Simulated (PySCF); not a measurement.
# C6H4N2Se: a tour of settings

Which settings matter for C6H4N2Se (`C=Cc1cn[se]c1C#N`)?

The runs use PySCF 2.14.0, with density-fitted response routines of our own; the level of theory stands in each step. All values are computed, except where a source is named. Atoms are numbered from 0 throughout.

### 1 The starting structure

13 atoms, charge 0, multiplicity 1; geometry from: GFN2-xTB.

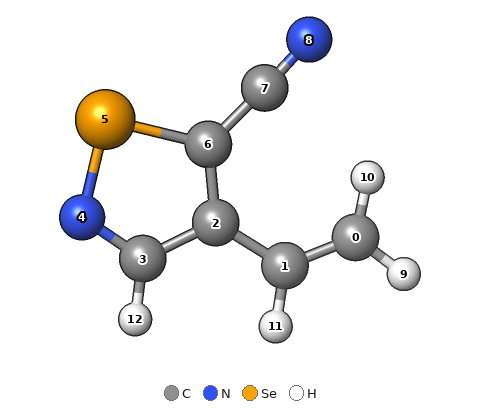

The starting geometry (carbon grey, nitrogen blue, selenium orange, hydrogen white), atoms numbered.

### 2 Nuclear shieldings: PBE0/pcSseg-1

The job: settings as JSON, then the geometry in Å.

```
{"job": {"kind": "nmr", "xc": "PBE0", "basis": "pcSseg-1"}, "charge": 0, "multiplicity": 1}
C     -1.897815    -0.827313     0.000825
C     -0.652068    -1.033184    -0.414799
C      0.477649    -0.153892    -0.202423
C      1.774830    -0.469889    -0.691491
N      2.757990     0.353255    -0.475151
Se     2.232000     1.774475     0.438404
C      0.498934     1.064949     0.466504
C     -0.540445     1.746963     1.096167
N     -1.368151     2.342118     1.626942
H     -2.676262    -1.540906    -0.205495
H     -2.184819     0.049012     0.555204
H     -0.412032    -1.931148    -0.970057
H      1.985802    -1.373953    -1.242360
```

Level: GIAO PBE0/pcSseg-1 NMR shielding, non-relativistic, gas phase.

On the command line:

```sh
$ OMP_NUM_THREADS=1 python probes_run.py task.json out
```

The driver reads the jobs from task.json and runs them one after another.

The log of the run:

```text
coarse grid: 58544 points
cycle   1  E = -2740.9711891723  dE =  7.119e-01  |g| = 8.721e-01  |ddm| = 4.153e+00
cycle   2  E = -2740.7479679559  dE =  2.232e-01  |g| = 1.229e+00  |ddm| = 1.856e+00
cycle   3  E = -2741.0135845856  dE = -2.656e-01  |g| = 4.411e-01  |ddm| = 1.533e+00
cycle   4  E = -2741.0537572827  dE = -4.017e-02  |g| = 1.225e-01  |ddm| = 4.280e-01
cycle   5  E = -2741.0566951813  dE = -2.938e-03  |g| = 3.720e-02  |ddm| = 1.721e-01
cycle   6  E = -2741.0570907248  dE = -3.955e-04  |g| = 1.297e-02  |ddm| = 5.496e-02
cycle   7  E = -2741.0571273814  dE = -3.666e-05  |g| = 3.748e-03  |ddm| = 1.367e-02
cycle   8  E = -2741.0571303756  dE = -2.994e-06  |g| = 1.312e-03  |ddm| = 4.023e-03
final grid: 123800 points
cycle   9  E = -2741.0571557608  dE =  9.039e-07  |g| = 2.339e-03  |ddm| = 4.040e-03
cycle  10  E = -2741.0571513822  dE =  4.379e-06  |g| = 4.812e-03  |ddm| = 6.690e-03
cycle  11  E = -2741.0571570717  dE = -5.689e-06  |g| = 5.636e-04  |ddm| = 4.715e-03
cycle  12  E = -2741.0571571435  dE = -7.178e-08  |g| = 8.904e-05  |ddm| = 5.113e-04
cycle  13  E = -2741.0571571452  dE = -1.754e-09  |g| = 1.967e-05  |ddm| = 8.307e-05
cycle  14  E = -2741.0571571453  dE = -5.639e-11  |g| = 1.027e-05  |ddm| = 2.777e-05
converged SCF energy = -2741.0571571453

GIAO shielding tensors (ppm)
atom      isotropic    diamagn.    paramagn.     s11        s22        s33       span
  0 C       55.025     256.740    -201.715    -62.082     55.114    172.045    234.127
  1 C       53.895     252.210    -198.315    -61.077     64.484    158.278    219.355
  2 C       39.997     253.304    -213.307    -40.445     27.241    133.195    173.640
  3 C       19.976     246.484    -226.507    -53.015     17.264     95.680    148.696
  4 N     -129.776     330.043    -459.820   -412.777   -175.157    198.604    611.381
  5 Se     593.972    2994.424   -2400.452     51.162    811.620    919.134    867.972
  6 C       44.609     256.027    -211.418    -55.578     49.380    140.025    195.603
  7 C       67.372     258.951    -191.579    -51.790    -43.144    297.051    348.841
  8 N      -87.954     340.922    -428.876   -228.939   -180.918    145.994    374.932
  9 H       25.510      28.982      -3.471     23.453     24.578     28.499      5.046
 10 H       24.058      33.464      -9.405     20.800     22.907     28.468      7.667
 11 H       24.612      30.997      -6.385     21.417     24.581     27.837      6.420
 12 H       23.121      28.842      -5.720     19.689     24.130     25.545      5.857
```

It took 67 s on 1 thread of Arm Neoverse N1, shared host; peak memory 0.85 GiB.

Shifts follow as δ = σ(reference) − σ, with reference shieldings (ppm) from runs at the same level and on the same kind of geometry: 1H TMS 31.72, 13C TMS 186.9, 15N NH3 267.7, 77Se Me2Se 1758. The references are single molecules in the gas phase, so shifts against H2O, NH3, PH3, H3PO4 or CFCl3 are not on the usual liquid scales and can be off by tens of ppm.

| atoms | environment | σ (ppm) | δ (ppm) |
| --- | --- | --- | --- |
| C3 | aromatic CH next to a ring nitrogen | 20.0 | 166.9 |
| C2 | substituted aromatic carbon | 40.0 | 146.9 |
| C6 | substituted aromatic carbon | 44.6 | 142.3 |
| C1 | alkene CH | 53.9 | 133.0 |
| C0 | terminal =CH2 carbon | 55.0 | 131.9 |
| C7 | nitrile carbon | 67.4 | 119.6 |
| H12 | hydrogen on an aromatic CH next to a ring nitrogen | 23.12 | 8.60 |
| H10 | hydrogen on a terminal =CH2 carbon | 24.06 | 7.66 |
| H11 | hydrogen on an alkene CH | 24.61 | 7.11 |
| H9 | hydrogen on a terminal =CH2 carbon | 25.51 | 6.21 |
| N4 | pyridine-type nitrogen of an azole | -129.8 | 397.5 |
| N8 | nitrile nitrogen | -88.0 | 355.7 |
| Se5 | selenium bonded to C, N, in a 5-membered ring | 594 | 1164 |

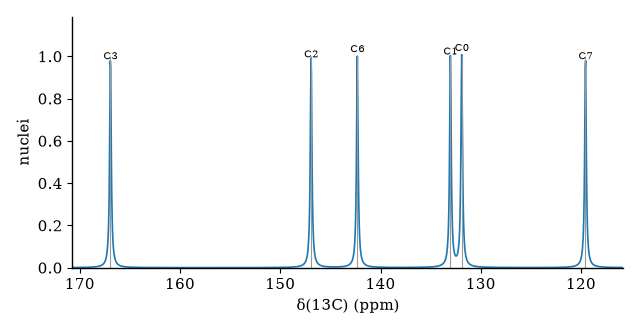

13C lines at the computed shifts, without couplings. Lines are broadened to a width of 0.19 ppm (Lorentzian).

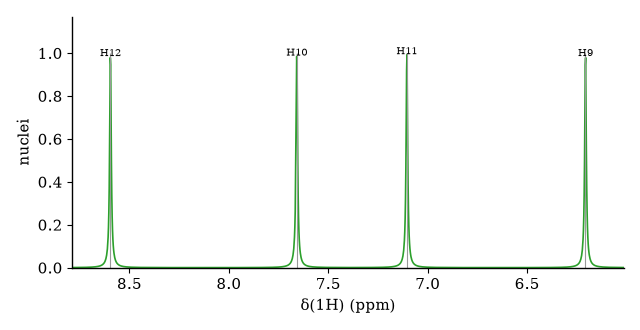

1H lines at the computed shifts, without couplings. Lines are broadened to a width of 0.01 ppm (Lorentzian).

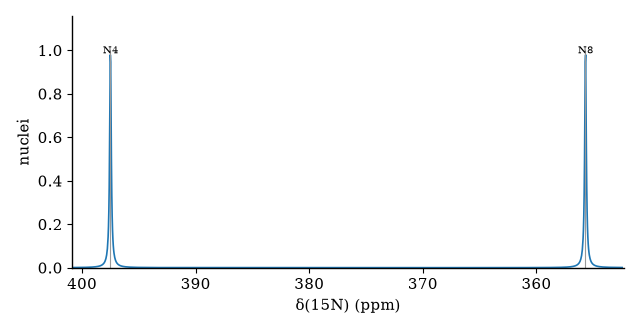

15N lines at the computed shifts, without couplings. Lines are broadened to a width of 0.17 ppm (Lorentzian).

Charges from the same density, by scheme (e):

| atoms | Mulliken | IAO | Hirshfeld | ESP fit |
| --- | --- | --- | --- | --- |
| C0 | -0.09 | -0.28 | -0.08 | -0.25 |
| C1 | -0.14 | -0.15 | -0.05 | -0.36 |
| C2 | -0.11 | -0.02 | -0.01 | 0.37 |
| C3 | 0.26 | -0.02 | 0.01 | 0.06 |
| N4 | -0.51 | -0.45 | -0.19 | -0.40 |
| Se5 | 0.54 | 0.60 | 0.27 | 0.36 |
| C6 | -0.32 | -0.23 | -0.04 | -0.55 |
| C7 | 0.12 | 0.13 | 0.07 | 0.64 |
| N8 | -0.24 | -0.23 | -0.20 | -0.50 |

ESP fit charges:

C0 -0.25; C1 -0.36; C2 0.37; C3 0.06; N4 -0.40; Se5 0.36; C6 -0.55; C7 0.64; N8 -0.50; H9 0.17; H10 0.16; H11 0.19; H12 0.13

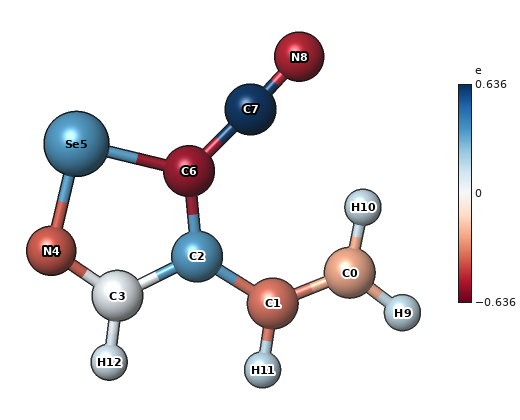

ESP fit charges, as colours on the atoms.

Mayer bond orders: C0–C1 1.92, C1–C2 1.11, C2–C3 1.23, C3–N4 1.57, N4–Se5 1.19, Se5–C6 1.17, C6–C7 1.07, C7–N8 2.94, C6–C2 1.33.

Ring of atoms C2, C3, N4, Se5, C6: NICS(0) -11.9, NICS(1) -10.8, NICS(1)zz -23.9 ppm (means of both faces).

### 3 TDDFT and polarisability: PBE0/def2-SVPD

Settings changed since step 2:

```diff
@@ -1,2 +1,2 @@
-{"job": {"kind": "nmr", "xc": "PBE0", "basis": "pcSseg-1"}, "charge": 0, "multiplicity": 1}
+{"job": {"kind": "uv", "xc": "PBE0", "basis": "def2-SVPD", "nstates": 6, "ntriplets": 2}, "charge": 0, "multiplicity": 1}
 C     -1.897815    -0.827313     0.000825
```

Level: TDDFT PBE0/def2-SVPD, vertical, gas phase, core orbitals frozen in the response.

The log of the run:

```text
coarse grid: 58544 points
cycle   1  E = -2740.7616755429  dE =  7.481e-01  |g| = 5.158e-01  |ddm| = 8.388e+00
cycle   2  E = -2740.5586057476  dE =  2.031e-01  |g| = 1.068e+00  |ddm| = 2.902e+00
cycle   3  E = -2740.8226301326  dE = -2.640e-01  |g| = 1.586e-01  |ddm| = 2.032e+00
cycle   4  E = -2740.8275539201  dE = -4.924e-03  |g| = 6.535e-02  |ddm| = 4.236e-01
cycle   5  E = -2740.8285860708  dE = -1.032e-03  |g| = 2.297e-02  |ddm| = 1.810e-01
cycle   6  E = -2740.8287267539  dE = -1.407e-04  |g| = 6.833e-03  |ddm| = 6.574e-02
cycle   7  E = -2740.8287368706  dE = -1.012e-05  |g| = 2.093e-03  |ddm| = 1.564e-02
cycle   8  E = -2740.8287379067  dE = -1.036e-06  |g| = 6.681e-04  |ddm| = 5.604e-03
final grid: 123800 points
cycle   9  E = -2740.8287536892  dE =  2.381e-07  |g| = 1.266e-03  |ddm| = 1.405e-02
cycle  10  E = -2740.8287521218  dE =  1.567e-06  |g| = 2.768e-03  |ddm| = 7.665e-03
cycle  11  E = -2740.8287541036  dE = -1.982e-06  |g| = 2.294e-04  |ddm| = 5.279e-03
cycle  12  E = -2740.8287541158  dE = -1.219e-08  |g| = 3.135e-05  |ddm| = 4.696e-04
cycle  13  E = -2740.8287541160  dE = -1.755e-10  |g| = 1.708e-05  |ddm| = 8.544e-05
converged SCF energy = -2740.8287541160

Static polarisability (au): isotropic 108.560, principal 60.684 122.197 142.797

Singlet excitations
state   eV       nm        f      main configurations
  1   4.0097    309.2   0.19717   H->L 0.96
  2   4.5072    275.1   0.00087   H-2->L 0.97
  3   4.6402    267.2   0.06087   H-1->L 0.93
  4   4.8514    255.6   0.00013   H->L+1 0.93
  5   5.4325    228.2   0.00002   H-1->L+1 0.88
  6   5.5498    223.4   0.00053   H-4->L 0.93

Triplet excitations (Tamm-Dancoff, eV): 2.5587 3.3008
```

It took 84 s on 1 thread of Arm Neoverse N1, shared host; peak memory 0.95 GiB.

Frontier orbitals and where they lie:

| orbital | eV | atoms |
| --- | --- | --- |
| HOMO−3 | -9.63 | C1 27 %, C0 17 %, C2 17 % |
| HOMO−2 | -8.73 | N4 55 %, C3 10 %, Se5 9 % |
| HOMO−1 | -8.10 | Se5 27 %, C6 19 %, N4 15 % |
| HOMO | -7.32 | C0 21 %, Se5 21 %, C1 15 % |
| LUMO | -2.76 | Se5 17 %, C6 17 %, C2 12 % |
| LUMO+1 | -1.17 | Se5 65 %, C6 11 %, N4 10 % |
| LUMO+2 | -0.65 | C3 24 %, N4 20 %, C0 19 % |

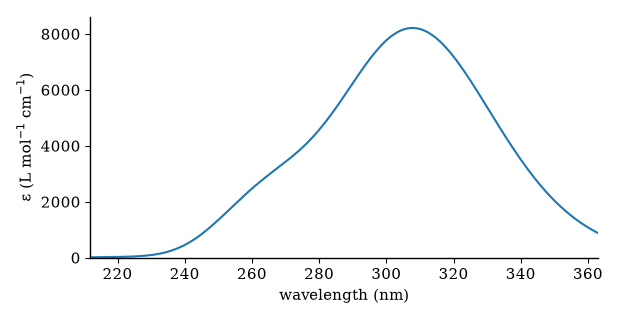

Absorption spectrum: each of the 6 states is a Gaussian band of 0.4 eV half-width at 1/e. Beyond the last state computed it falls off for lack of states.

Further results of this job:

| property | computed |
| --- | --- |
| dipole moment (D) | 2.65 |
| polarisability (Å³) | 16.09 |
| HOMO–LUMO gap (eV) | 4.56 |
| −ε(HOMO) (eV) | 7.32 |

(Part 1 of 2 ends here.)
